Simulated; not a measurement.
# AgF₂: one change and its effect

System: AgF₂, charge −1, multiplicity 3.
Method of run A: UKS r2SCAN-D4/def2-TZVPD.

The geometry: r2SCAN-D4/def2-TZVPD start. Text and figures count atoms from 1; the logs count them from 0 in places.

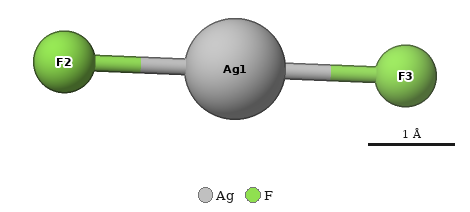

The structure as given in the input (ball-and-stick view, seen at a tilt; atoms are numbered from 1 in the order of the input). Sticks mark near contacts.

## Input, run A
```yaml
crystal:
  periodic: [false, false, false]
  atoms:
    - {symbol: Ag, position_ang: [0.000076, 0.000020, 0.000061]}
    - {symbol: F, position_ang: [1.067167, 0.872234, -1.460264]}
    - {symbol: F, position_ang: [-1.067243, -0.872244, 1.460193]}
basis:
  gaussian: {orbitals: def2-TZVPD}
total_charge: -1
magnetization: {spin_polarized: true, initial_magnetization: 2}
hamiltonian: {xc: r2scan, dispersion: d4}
scf: {lower_state_search: "off"}
output: {orbitals: {seedname: orbitals}}
relax: {f_tol: 0.02, max_steps: 100}
```

Command:
```bash
dft run in.yaml --threads 4 --pin off --events-out ev --progress --plain --max-ram 3916MiB
```

Hardware: 4 threads of Arm Neoverse V2, 95 GiB of memory available, shared host.

## Output, shortened to warnings, some set-up lines, iterations and results (run A)
```
[...]
mean field evaluation 1: about -9430.7898 eV, gradient 3.1e1 eV
mean field evaluation 2: about -9411.4714 eV, gradient 8.2e1 eV
mean field evaluation 4: about -9434.2624 eV, gradient 3.9e0 eV
mean field evaluation 8: about -9434.3056 eV, gradient 6.8e-2 eV
mean field evaluation 16: about -9434.3033 eV, gradient 2.7e-4 eV
[... 18 lines ...]
relax step  15: F+E_penalty+E_count = -9435.18961133 eV  Δ(F+E_penalty+E_count) = -6.845e-3 eV  max|allowed force component| = 2.261e-1 eV/Å  Δτ_max = 0.0111 Å  (25 SCF …
mean field evaluation 160: about -9435.1955 eV, gradient 2.2e-6 eV
relax step  16: F+E_penalty+E_count = -9435.20503698 eV  Δ(F+E_penalty+E_count) = -1.543e-2 eV  max|allowed force component| = 1.820e-1 eV/Å  Δτ_max = 0.0286 Å  (24 SCF …
relax step  17: F+E_penalty+E_count = -9435.23179733 eV  Δ(F+E_penalty+E_count) = -2.676e-2 eV  max|allowed force component| = 2.574e-2 eV/Å  Δτ_max = 0.1191 Å  (27 SCF …
relax step  18: F+E_penalty+E_count = -9435.23202794 eV  Δ(F+E_penalty+E_count) = -2.306e-4 eV  max|allowed force component| = 6.058e-4 eV/Å  Δτ_max = 0.0087 Å  (24 SCF …
Total energy: -9435.23205094 eV, -346.7383824422 hartree
Atom 0 at     0.693489     0.149606     0.596207 Å, force    -0.000372    -0.000080    -0.000320 eV/Å
Atom 1 at     0.444679     0.572035    -1.380968 Å, force     0.000512     0.000306    -0.000286 eV/Å
Atom 2 at    -1.138169    -0.721631     0.784751 Å, force    -0.000140    -0.000226     0.000606 eV/Å
Dipole moment:     0.249848     0.053898     0.214801 e Å
Checks for a lower state left out: stability, starts, cluster_reference, orbital_swaps, neighbouring_geometries, increment
```

Run B used a changed input.

## The two runs side by side

| quantity | run A | run B |
| --- | --- | --- |
| outcome | converged | converged |
| total energy (hartree) | −346.738382 | −346.490365 |
| HOMO (eV) | 0.53 | 2.37 |
| LUMO (eV) | −0.74 | −4.04 |
| ⟨S²⟩ | 2.006 | 6.006 |
| largest force (eV/Å) | 0.001 | 0.000 |
| basis functions | 120 | 120 |
| wall time (shared host) | 32 s | 40 s |

Which change of the input explains these differences?

The change (lines with − go, lines with + come):
```diff
-magnetization: {spin_polarized: true, initial_magnetization: 2}
+magnetization: {spin_polarized: true, initial_magnetization: 4}
```

With the same method and basis, run B lies 155.6 kcal/mol higher. The HOMO goes from 0.53 to 2.37 eV. The LUMO goes from −0.74 to −4.04 eV. Where the LUMO lies below the HOMO, the two belong to different spins, or the levels aren't filled from the bottom.

## Output, shortened to warnings, some set-up lines, iterations and results (run B)
```
[...]
mean field evaluation 1: about -9413.3616 eV, gradient 6.1e1 eV
mean field evaluation 2: about -9370.5625 eV, gradient 1.3e2 eV
mean field evaluation 4: about -9422.2139 eV, gradient 3.8e1 eV
mean field evaluation 8: about -9428.4183 eV, gradient 1.2e0 eV
mean field evaluation 16: about -9428.4226 eV, gradient 2.1e-3 eV
mean field evaluation 32: about -9428.4209 eV, gradient 7.9e-1 eV
relax step   1: F+E_penalty+E_count = -9428.43174297 eV  Δ(F+E_penalty+E_count) = +0.000e0 eV  max|allowed force component| = 4.936e-1 eV/Å  Δτ_max = 0.0000 Å  (94 SCF iters, …
relax step   2: F+E_penalty+E_count = -9428.46679360 eV  Δ(F+E_penalty+E_count) = -3.505e-2 eV  max|allowed force component| = 2.593e-1 eV/Å  Δτ_max = 0.0342 Å  (64 SCF …
mean field evaluation 64: about -9428.4734 eV, gradient 9.0e-1 eV
relax step   3: F+E_penalty+E_count = -9428.48277846 eV  Δ(F+E_penalty+E_count) = -1.598e-2 eV  max|allowed force component| = 3.495e-2 eV/Å  Δτ_max = 0.0408 Å  (91 SCF …
relax step   4: F+E_penalty+E_count = -9428.48313075 eV  Δ(F+E_penalty+E_count) = -3.523e-4 eV  max|allowed force component| = 3.490e-4 eV/Å  Δτ_max = 0.0073 Å  (98 SCF …
Total energy: -9428.48315243 eV, -346.4903649964 hartree
Atom 0 at     0.000011     0.000009     0.000007 Å, force    -0.000011    -0.000004    -0.000011 eV/Å
Atom 1 at     1.110941     0.907989    -1.520087 Å, force     0.000257     0.000207    -0.000338 eV/Å
Atom 2 at    -1.110952    -0.907989     1.520070 Å, force    -0.000245    -0.000203     0.000349 eV/Å
Dipole moment:     0.000011    -0.000005     0.000005 e Å
Checks for a lower state left out: stability, starts, cluster_reference, orbital_swaps, neighbouring_geometries, increment
```

For both runs: The highest filled orbital lies above zero: either the extra electron isn't bound at this level, or the self-interaction error of the functional lifts the level.
